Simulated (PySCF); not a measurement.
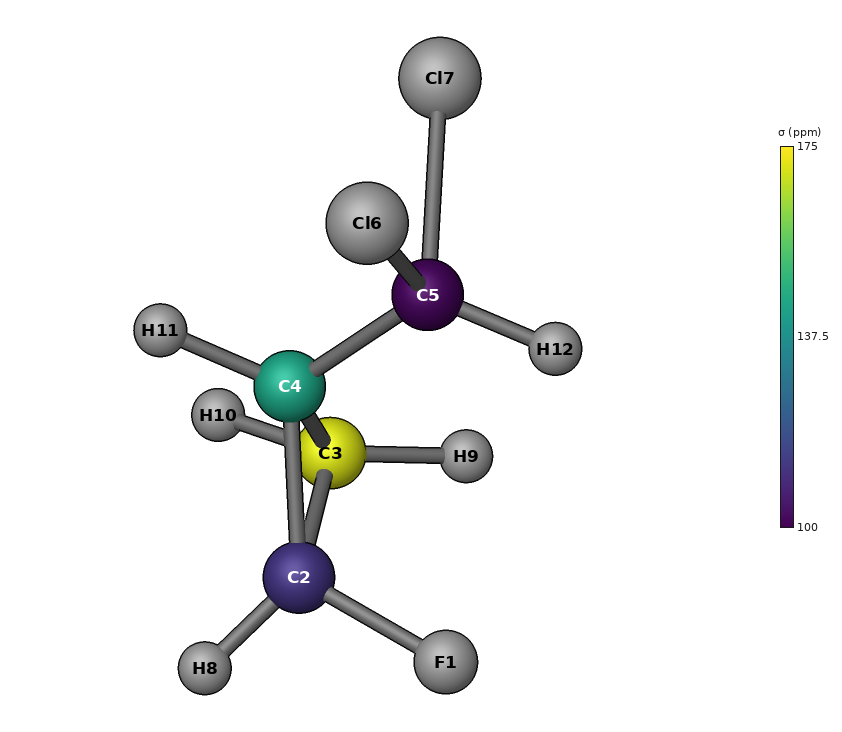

Atoms are coloured by their isotropic NMR shieldings (C only, the others grey). Geometry: a distorted geometry made from a computed GFN2-xTB structure, not a minimum. Method: GIAO PBE0/pcSseg-1 NMR shielding, non-relativistic, gas phase (PySCF 2.14.0).

Which C atom is the most shielded (lowest chemical shift)?

C3 (170.8 ppm).

Which C atom is the least shielded (highest chemical shift)?

C5 (101.5 ppm).

How wide is the range of C shifts?

69.3 ppm.

List the isotropic NMR shieldings of the C atoms.

```csv
atom,σ (ppm)
C2,112.0
C3,170.8
C4,144.0
C5,101.5
```

The PBE0/pcSseg-1 NMR shielding run behind this (12 atoms in its input) took 18 s of wall time on one thread (processor not recorded).
